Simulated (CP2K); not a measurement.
**C2H3Br (vinyl bromide), step by step**

We compute a series of 8 runs (PBE/DZVP-MOLOPT-SR-GTH) of C2H3Br. The setting varied is the cutoff. 

Program for the calculation: CP2K 2026.2.

8 further runs of the same task are left out: 8 set aside as unsound or not needed.

## Step 1: The system as given

C2H3Br has 6 atoms, charge 0, and is taken as a singlet. As SMILES, `C=CBr`. The coordinates come from a GFN2-xTB relaxation.

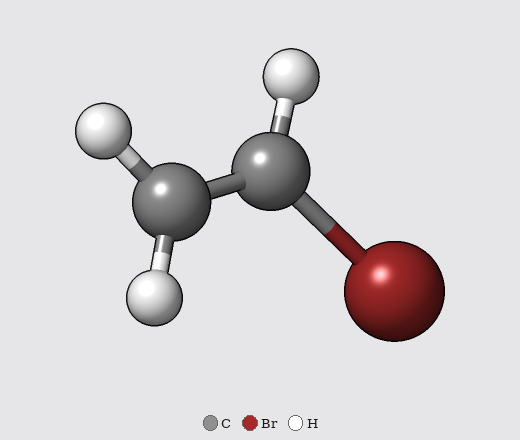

Viewed from a chosen angle; carbon grey, bromine red, hydrogen white.

## Step 2: Energy and gradient at PBE/DZVP-MOLOPT-SR-GTH (core potential) (run 1)

File molecule.xyz:

```xyz
6

C     -0.549120     0.212970    -0.469300
C      0.418270     0.033260     0.405260
Br     1.200130    -1.660070     0.741920
H     -0.957300    -0.595910    -1.050980
H     -0.964090     1.192420    -0.631760
H      0.852120     0.817330     1.004860
```

File run.inp:

```
&FORCE_EVAL
    METHOD QUICKSTEP
    &DFT
        BASIS_SET_FILE_NAME BASIS_MOLOPT
        POTENTIAL_FILE_NAME GTH_POTENTIALS
        CHARGE 0
        MULTIPLICITY 1
        &QS
            METHOD GPW
            EPS_DEFAULT 1.0E-10
        &END
        # real-space grids
        &MGRID
            CUTOFF 350
            REL_CUTOFF 50
            NGRIDS 4
        &END
        # no periodic images
        &POISSON
            PERIODIC NONE
            POISSON_SOLVER WAVELET
        &END
        &SCF
            SCF_GUESS ATOMIC
            EPS_SCF 1.0E-06
            MAX_SCF 80
            ADDED_MOS 3
            &DIAGONALIZATION
                ALGORITHM STANDARD
            &END
            &MIXING
                METHOD DIRECT_P_MIXING
                ALPHA 0.4
            &END
        &END
        &XC
            &XC_FUNCTIONAL
                &GGA_X_PBE
                &END
                &GGA_C_PBE
                &END
            &END
        &END
        &PRINT
            &MOMENTS
                PERIODIC F
                REFERENCE COM
                MAX_MOMENT 1
            &END
            &MO ON
                ENERGIES T
                OCCUPATION_NUMBERS T
                NDIGITS 6
                &EACH
                    QS_SCF 0
                &END
                ADD_LAST NUMERIC
            &END
            &HIRSHFELD OFF
            &END
        &END
    &END
    &SUBSYS
        # vacuum box
        &CELL
            ABC [angstrom] 9.9 9.9 9.9
            PERIODIC NONE
        &END
        &TOPOLOGY
            COORD_FILE_NAME molecule.xyz
            COORD_FILE_FORMAT XYZ
            &CENTER_COORDINATES
            &END
        &END
        &KIND C
            BASIS_SET DZVP-MOLOPT-SR-GTH-q4
            POTENTIAL GTH-PBE-q4
        &END
        &KIND Br
            BASIS_SET DZVP-MOLOPT-SR-GTH-q7
            POTENTIAL GTH-PBE-q7
        &END
        &KIND H
            BASIS_SET DZVP-MOLOPT-SR-GTH-q1
            POTENTIAL GTH-PBE-q1
        &END
    &END
    &PRINT
        &FORCES ON
        &END
    &END
&END

&GLOBAL
    PROJECT_NAME run
    RUN_TYPE ENERGY_FORCE
    PRINT_LEVEL MEDIUM
&END
```

Run with:

```
$ OMP_NUM_THREADS=2 cp2k.psmp -i run.inp > run.out 2>&1
```

The program printed, cut to the lines that bear on the results:

```text
CP2K| version string:                                       CP2K version 2026.2
[...]
 GLOBAL| Method name                                                        CP2K
[...]
 GLOBAL| Run type                                                   ENERGY_FORCE
[...]
 DFT| Spin restricted Kohn-Sham (RKS) calculation                            RKS
 DFT| Multiplicity                                                             1
[...]
 DFT| Charge                                                                   0
[...]
 FUNCTIONAL| GGA_X_PBE:
[...]
 FUNCTIONAL| GGA_C_PBE:
[...]
 QS| Method:                                                                 GPW
[...]
 QS| Density cutoff [a.u.]:                                                175.0
[...]
 QS| Relative density cutoff [a.u.]:                                        25.0
[...]
                             - Atoms:                                          6
[...]
                             - Spherical basis functions:                     54
[...]
 Number of electrons:                                                         18
[...]
     1 P_Mix/Diag. 0.40E+00    1.2     0.88811508       -26.0090589724 -2.60E+01
[...]
    14 DIIS/Diag.  0.22E-06    0.8     0.00000036       -26.5376441065 -3.64E-12
  *** SCF run converged in    14 steps ***
[...]
  Overlap energy of the core charge distribution:               0.00000265719523
  Self energy of the core charge distribution:                -58.54672732397866
  Core Hamiltonian energy:                                     16.01734767445348
  Hartree energy:                                              23.11929235646426
  Exchange-correlation energy:                                 -7.12755947062443
  Total energy:                                               -26.53764410649011
[...]
                     Mulliken Population Analysis
 #  Atom  Element  Kind  Atomic population                           Net charge
       1     C        1          4.079540                             -0.079540
       2     C        1          4.053892                             -0.053892
       3     Br       2          7.057345                             -0.057345
       4     H        3          0.942445                              0.057555
       5     H        3          0.940264                              0.059736
       6     H        3          0.926513                              0.073487
 # Total charge                             18.000000                  0.000000
[...]
  Dipole moment [Debye]
    X= -0.5939138E+00 Y=  0.1033207E+01 Z= -0.3181847E+00  Total=      1.2334874
 ENERGY| Total FORCE_EVAL ( QS ) energy [hartree]            -26.537644106490184
 FORCES| Atomic forces [hartree/bohr]
 FORCES|   Atom     x               y               z               |f|
 FORCES|      1 -8.26604889E-03 -3.03663638E-03 -8.77838547E-03   1.24341777E-02
 FORCES|      2  6.57676252E-03  5.03355706E-03  7.43076376E-03   1.11268482E-02
 FORCES|      3  4.99373777E-03 -9.19626756E-03  2.57225379E-03   1.07761423E-02
 FORCES|      4 -2.46746734E-03 -4.32720578E-03 -3.32728244E-03   5.99031831E-03
 FORCES|      5 -2.91168149E-03  9.21798881E-03 -4.46450367E-04   9.67721679E-03
 FORCES|      6  2.13674769E-03  2.26606079E-03  2.53239574E-03   4.01419362E-03
 FORCES| Sum     6.20502590E-05 -4.25030634E-05 -1.67049804E-05
 FORCES| Total atomic force                                       7.70441524E-05
[...]
```

It took 14 s on 2 threads of Arm Neoverse V1, shared host; peak memory 0.74 GiB.

## Step 3: The distorted shape: energy and forces at PBE/DZVP-MOLOPT-SR-GTH (core potential) (run 2)

File molecule.xyz:

```xyz
6

C     -0.635875     0.056184    -0.589199
C      0.331515    -0.123526     0.285361
Br     1.113375    -1.816856     0.622021
H     -1.044055    -0.752696    -1.170879
H     -1.050845     1.035634    -0.751659
H      0.852120     0.817330     1.004860
```

File run.inp:

```
&FORCE_EVAL
  METHOD QS
  &DFT
    BASIS_SET_FILE_NAME BASIS_MOLOPT
    POTENTIAL_FILE_NAME GTH_POTENTIALS
    CHARGE 0
    MULTIPLICITY 1
    ! Quickstep
    &QS
      METHOD GPW
      EPS_DEFAULT 1.0E-10
    &END QS
    &MGRID
      CUTOFF 350
      REL_CUTOFF 50
      NGRIDS 4
    &END MGRID
    &POISSON
      PERIODIC NONE
      POISSON_SOLVER WAVELET
    &END POISSON
    &SCF
      SCF_GUESS ATOMIC
      EPS_SCF 1.0E-06
      MAX_SCF 80
      ADDED_MOS 3
      &DIAGONALIZATION
        ALGORITHM STANDARD
      &END DIAGONALIZATION
      &MIXING
        METHOD DIRECT_P_MIXING
        ALPHA 0.4
      &END MIXING
    &END SCF
    &XC
      &XC_FUNCTIONAL
        &GGA_X_PBE
        &END GGA_X_PBE
        &GGA_C_PBE
        &END GGA_C_PBE
      &END XC_FUNCTIONAL
    &END XC
    ! extra output
    &PRINT
      &MOMENTS
        PERIODIC F
        REFERENCE COM
        MAX_MOMENT 1
      &END MOMENTS
      &MO ON
        ENERGIES T
        OCCUPATION_NUMBERS T
        NDIGITS 6
        &EACH
          QS_SCF 0
        &END EACH
        ADD_LAST NUMERIC
      &END MO
      &HIRSHFELD OFF
      &END HIRSHFELD
    &END PRINT
  &END DFT
  ! atoms, cell and kinds
  &SUBSYS
    &CELL
      ABC [angstrom] 9.9 9.9 9.9
      PERIODIC NONE
    &END CELL
    &TOPOLOGY
      COORD_FILE_NAME molecule.xyz
      COORD_FILE_FORMAT XYZ
      &CENTER_COORDINATES
      &END CENTER_COORDINATES
    &END TOPOLOGY
    &KIND C
      BASIS_SET DZVP-MOLOPT-SR-GTH-q4
      POTENTIAL GTH-PBE-q4
    &END KIND
    &KIND Br
      BASIS_SET DZVP-MOLOPT-SR-GTH-q7
      POTENTIAL GTH-PBE-q7
    &END KIND
    &KIND H
      BASIS_SET DZVP-MOLOPT-SR-GTH-q1
      POTENTIAL GTH-PBE-q1
    &END KIND
  &END SUBSYS
  ! extra output
  &PRINT
    &FORCES ON
    &END FORCES
  &END PRINT
&END FORCE_EVAL

&GLOBAL
  PROJECT run
  RUN_TYPE ENERGY_FORCE
  PRINT_LEVEL MEDIUM
&END GLOBAL
```

Run with:

```
$ OMP_NUM_THREADS=2 cp2k.psmp -i run.inp -o run.out
```

The program printed, cut to the lines that bear on the results:

```text
CP2K| version string:                                       CP2K version 2026.2
[...]
 GLOBAL| Method name                                                        CP2K
[...]
 GLOBAL| Run type                                                   ENERGY_FORCE
[...]
 DFT| Spin restricted Kohn-Sham (RKS) calculation                            RKS
 DFT| Multiplicity                                                             1
[...]
 DFT| Charge                                                                   0
[...]
 FUNCTIONAL| GGA_X_PBE:
[...]
 FUNCTIONAL| GGA_C_PBE:
[...]
 QS| Method:                                                                 GPW
[...]
 QS| Density cutoff [a.u.]:                                                175.0
[...]
 QS| Relative density cutoff [a.u.]:                                        25.0
[...]
                             - Atoms:                                          6
[...]
                             - Spherical basis functions:                     54
[...]
 Number of electrons:                                                         18
[...]
     1 P_Mix/Diag. 0.40E+00    1.2     0.89095642       -25.9667726065 -2.60E+01
[...]
    14 DIIS/Diag.  0.18E-06    0.8     0.00000028       -26.5173778956 -5.06E-12
  *** SCF run converged in    14 steps ***
[...]
  Overlap energy of the core charge distribution:               0.00000222836910
  Self energy of the core charge distribution:                -58.54672732397866
  Core Hamiltonian energy:                                     15.85541748818537
  Hartree energy:                                              23.24429930693745
  Exchange-correlation energy:                                 -7.07036959514386
  Total energy:                                               -26.51737789563060
[...]
  Dipole moment [Debye]
    X= -0.5327886E+00 Y=  0.1044292E+01 Z= -0.2574997E+00  Total=      1.2002978
 ENERGY| Total FORCE_EVAL ( QS ) energy [hartree]            -26.517377895630634
[...]
```

It took 14 s on 2 threads of Arm Neoverse V1, shared host; peak memory 0.74 GiB.

Run 3 isn't shown in full; the table further down has it.

## Step 4: The distorted shape: energy and forces at PBE/DZVP-MOLOPT-SR-GTH (core potential) (run 4)

molecule.xyz is that of step 3.

File molecule.inp:

```
&GLOBAL
   PROJECT_NAME molecule
   RUN_TYPE ENERGY_FORCE
   PRINT_LEVEL MEDIUM
&END GLOBAL
&FORCE_EVAL
   METHOD Quickstep
   &DFT
      BASIS_SET_FILE_NAME BASIS_MOLOPT
      POTENTIAL_FILE_NAME GTH_POTENTIALS
      CHARGE 0
      MULTIPLICITY 1
      &QS
         METHOD GPW
         EPS_DEFAULT 1.0E-10
      &END QS
      &MGRID
         CUTOFF 450
         REL_CUTOFF 50
         NGRIDS 4
      &END MGRID
      &POISSON
         PERIODIC NONE
         POISSON_SOLVER WAVELET
      &END POISSON
      &SCF
         SCF_GUESS ATOMIC
         EPS_SCF 1.0E-06
         MAX_SCF 80
         ADDED_MOS 3
         &DIAGONALIZATION
            ALGORITHM STANDARD
         &END DIAGONALIZATION
         &MIXING
            METHOD DIRECT_P_MIXING
            ALPHA 0.4
         &END MIXING
      &END SCF
      &XC
         &XC_FUNCTIONAL
            &GGA_X_PBE
            &END GGA_X_PBE
            &GGA_C_PBE
            &END GGA_C_PBE
         &END XC_FUNCTIONAL
      &END XC
      &PRINT
         &MOMENTS
            PERIODIC F
            REFERENCE COM
            MAX_MOMENT 1
         &END MOMENTS
         &MO ON
            ENERGIES T
            OCCUPATION_NUMBERS T
            NDIGITS 6
            &EACH
               QS_SCF 0
            &END EACH
            ADD_LAST NUMERIC
         &END MO
         &HIRSHFELD OFF
         &END HIRSHFELD
      &END PRINT
   &END DFT
   &SUBSYS
      &CELL
         ABC [angstrom] 9.9 9.9 9.9
         PERIODIC NONE
      &END CELL
      &TOPOLOGY
         COORD_FILE_NAME molecule.xyz
         COORD_FILE_FORMAT XYZ
         &CENTER_COORDINATES
         &END CENTER_COORDINATES
      &END TOPOLOGY
      &KIND C
         BASIS_SET DZVP-MOLOPT-SR-GTH-q4
         POTENTIAL GTH-PBE-q4
      &END KIND
      &KIND Br
         BASIS_SET DZVP-MOLOPT-SR-GTH-q7
         POTENTIAL GTH-PBE-q7
      &END KIND
      &KIND H
         BASIS_SET DZVP-MOLOPT-SR-GTH-q1
         POTENTIAL GTH-PBE-q1
      &END KIND
   &END SUBSYS
   &PRINT
      &FORCES ON
      &END FORCES
   &END PRINT
&END FORCE_EVAL
```

Run with:

```
$ OMP_NUM_THREADS=2 cp2k.psmp -i molecule.inp -o molecule.out
```

The program printed, cut to the lines that bear on the results:

```text
CP2K| version string:                                       CP2K version 2026.2
[...]
 GLOBAL| Method name                                                        CP2K
[...]
 GLOBAL| Run type                                                   ENERGY_FORCE
[...]
 DFT| Spin restricted Kohn-Sham (RKS) calculation                            RKS
 DFT| Multiplicity                                                             1
[...]
 DFT| Charge                                                                   0
[...]
 FUNCTIONAL| GGA_X_PBE:
[...]
 FUNCTIONAL| GGA_C_PBE:
[...]
 QS| Method:                                                                 GPW
[...]
 QS| Density cutoff [a.u.]:                                                225.0
[...]
 QS| Relative density cutoff [a.u.]:                                        25.0
[...]
                             - Atoms:                                          6
[...]
                             - Spherical basis functions:                     54
[...]
 Number of electrons:                                                         18
[...]
     1 P_Mix/Diag. 0.40E+00    1.8     0.89095605       -25.9667721537 -2.60E+01
[...]
    14 DIIS/Diag.  0.18E-06    1.5     0.00000028       -26.5173796617 -5.06E-12
  *** SCF run converged in    14 steps ***
[...]
  Overlap energy of the core charge distribution:               0.00000222836910
  Self energy of the core charge distribution:                -58.54672732397866
  Core Hamiltonian energy:                                     15.85543500872151
  Hartree energy:                                              23.24428398463863
  Exchange-correlation energy:                                 -7.07037355947536
  Total energy:                                               -26.51737966172477
[...]
  Dipole moment [Debye]
    X= -0.5329295E+00 Y=  0.1044381E+01 Z= -0.2576114E+00  Total=      1.2004618
 ENERGY| Total FORCE_EVAL ( QS ) energy [hartree]            -26.517379661724803
[...]
```

It took 23 s on 2 threads of Arm Neoverse V1, shared host; peak memory 0.8 GiB.

Runs 5 to 7 aren't shown in full; the table further down has their settings and results.

## Step 5: The distorted shape: energy and forces at PBE/DZVP-MOLOPT-SR-GTH (core potential) (run 8)

molecule.xyz is that of step 4.

File gas.inp:

```
&GLOBAL
 PROJECT_NAME gas
 RUN_TYPE ENERGY_FORCE
 PRINT_LEVEL MEDIUM
&END

&FORCE_EVAL
 METHOD Quickstep
 &DFT
  BASIS_SET_FILE_NAME BASIS_MOLOPT
  POTENTIAL_FILE_NAME GTH_POTENTIALS
  CHARGE 0
  MULTIPLICITY 1
  &QS
   METHOD GPW
   EPS_DEFAULT 1.0E-10
  &END
  &MGRID
   CUTOFF 800
   REL_CUTOFF 50
   NGRIDS 4
  &END
  &POISSON
   PERIODIC NONE
   POISSON_SOLVER WAVELET
  &END
  &SCF
   SCF_GUESS ATOMIC
   EPS_SCF 1.0E-06
   MAX_SCF 80
   ADDED_MOS 3
   &DIAGONALIZATION
    ALGORITHM STANDARD
   &END
   &MIXING
    METHOD DIRECT_P_MIXING
    ALPHA 0.4
   &END
  &END
  &XC
   &XC_FUNCTIONAL
    &GGA_X_PBE
    &END
    &GGA_C_PBE
    &END
   &END
  &END
  &PRINT
   &MOMENTS
    PERIODIC F
    REFERENCE COM
    MAX_MOMENT 1
   &END
   &MO ON
    ENERGIES T
    OCCUPATION_NUMBERS T
    NDIGITS 6
    &EACH
     QS_SCF 0
    &END
    ADD_LAST NUMERIC
   &END
   &HIRSHFELD OFF
   &END
  &END
 &END
 &SUBSYS
  &CELL
   ABC [angstrom] 9.9 9.9 9.9
   PERIODIC NONE
  &END
  &TOPOLOGY
   COORD_FILE_NAME molecule.xyz
   COORD_FILE_FORMAT XYZ
   &CENTER_COORDINATES
   &END
  &END
  &KIND C
   BASIS_SET DZVP-MOLOPT-SR-GTH-q4
   POTENTIAL GTH-PBE-q4
  &END
  &KIND Br
   BASIS_SET DZVP-MOLOPT-SR-GTH-q7
   POTENTIAL GTH-PBE-q7
  &END
  &KIND H
   BASIS_SET DZVP-MOLOPT-SR-GTH-q1
   POTENTIAL GTH-PBE-q1
  &END
 &END
 &PRINT
  &FORCES ON
  &END
 &END
&END
```

Run with:

```
$ OMP_NUM_THREADS=2 cp2k.psmp -i gas.inp > gas.out 2>&1
```

The program printed, cut to the lines that bear on the results:

```text
CP2K| version string:                                       CP2K version 2026.2
[...]
 GLOBAL| Method name                                                        CP2K
[...]
 GLOBAL| Run type                                                   ENERGY_FORCE
[...]
 DFT| Spin restricted Kohn-Sham (RKS) calculation                            RKS
 DFT| Multiplicity                                                             1
[...]
 DFT| Charge                                                                   0
[...]
 FUNCTIONAL| GGA_X_PBE:
[...]
 FUNCTIONAL| GGA_C_PBE:
[...]
 QS| Method:                                                                 GPW
[...]
 QS| Density cutoff [a.u.]:                                                400.0
[...]
 QS| Relative density cutoff [a.u.]:                                        25.0
[...]
                             - Atoms:                                          6
[...]
                             - Spherical basis functions:                     54
[...]
 Number of electrons:                                                         18
[...]
     1 P_Mix/Diag. 0.40E+00    5.2     0.89095558       -25.9667717893 -2.60E+01
[...]
    14 DIIS/Diag.  0.18E-06    4.3     0.00000028       -26.5173795603 -5.06E-12
  *** SCF run converged in    14 steps ***
[...]
  Overlap energy of the core charge distribution:               0.00000222836910
  Self energy of the core charge distribution:                -58.54672732397866
  Core Hamiltonian energy:                                     15.85543501343805
  Hartree energy:                                              23.24428424462493
  Exchange-correlation energy:                                 -7.07037372279798
  Total energy:                                               -26.51737956034457
[...]
  Dipole moment [Debye]
    X= -0.5329025E+00 Y=  0.1044369E+01 Z= -0.2575954E+00  Total=      1.2004358
 ENERGY| Total FORCE_EVAL ( QS ) energy [hartree]            -26.517379560344597
[...]
```

Wall time 70 s (2 threads of Arm Neoverse V1, shared host); peak memory 1.9 GiB.

## Step 6: Overview of the runs

```csv
run,cutoff,partner,energy (Eh),dipole moment (D),HOMO energy (eV),LUMO energy (eV),wall time
1,350,base,-26.537644,1.23,-6.19,-1.12,14 s
2,350,C2–H6 1.29 Å,-26.517378,1.20,-6.16,-1.03,14 s
3,450,base,-26.537646,1.23,-6.19,-1.12,23 s
4,450,C2–H6 1.29 Å,-26.517380,1.20,-6.16,-1.03,23 s
5,600,base,-26.537646,1.23,-6.19,-1.12,36 s
6,600,C2–H6 1.29 Å,-26.517379,1.20,-6.16,-1.03,36 s
7,800,base,-26.537646,1.23,-6.19,-1.12,69 s
8,800,C2–H6 1.29 Å,-26.517380,1.20,-6.16,-1.03,70 s
```

Convergence of the total energy of singlet C2H3Br with the cutoff, against the last point:

```csv
cutoff,from the last (mEh),wall time
350 Ry,+0.002,14 s
450 Ry,+0.000,23 s
600 Ry,+0.000,36 s
800 Ry,+0.000,69 s
```

Convergence of the dipole moment of singlet C2H3Br with the cutoff, against the last point:

```csv
cutoff,from the last (D),wall time
350 Ry,-0.0000,14 s
450 Ry,+0.0000,23 s
600 Ry,+0.0000,36 s
800 Ry,+0.0000,69 s
```

## Step 7: Outcome

```
                                                                             quantity         value
                                                 distorted shape, run 8: total energy  -26.51738 Eh
                                                distorted shape, run 8: dipole moment        1.20 D
                                                  distorted shape, run 8: HOMO energy      -6.16 eV
                                                  distorted shape, run 8: LUMO energy      -1.03 eV
                                                distorted shape, run 8: HOMO–LUMO gap       5.13 eV
                                     distorted shape, run 8: largest force on an atom    4.886 eV/Å
energy change with the C2–H6 bond stretched from 1.078 to 1.294 Å (run 1, cutoff 350)      0.551 eV
energy change with the C2–H6 bond stretched from 1.078 to 1.294 Å (run 3, cutoff 450)      0.551 eV
energy change with the C2–H6 bond stretched from 1.078 to 1.294 Å (run 5, cutoff 600)      0.551 eV
energy change with the C2–H6 bond stretched from 1.078 to 1.294 Å (run 7, cutoff 800)      0.551 eV
```

With the C2–H6 bond stretched from 1.078 to 1.294 Å the energy rises by 0.55 eV (53.2 kJ/mol). The first shape isn't relaxed at this level, so the change isn't measured from a minimum. With the C2–H6 bond stretched from 1.078 to 1.294 Å the energy rises by 0.55 eV (12.7 kcal/mol). All runs together took 4.7 min, the longest 70 s.
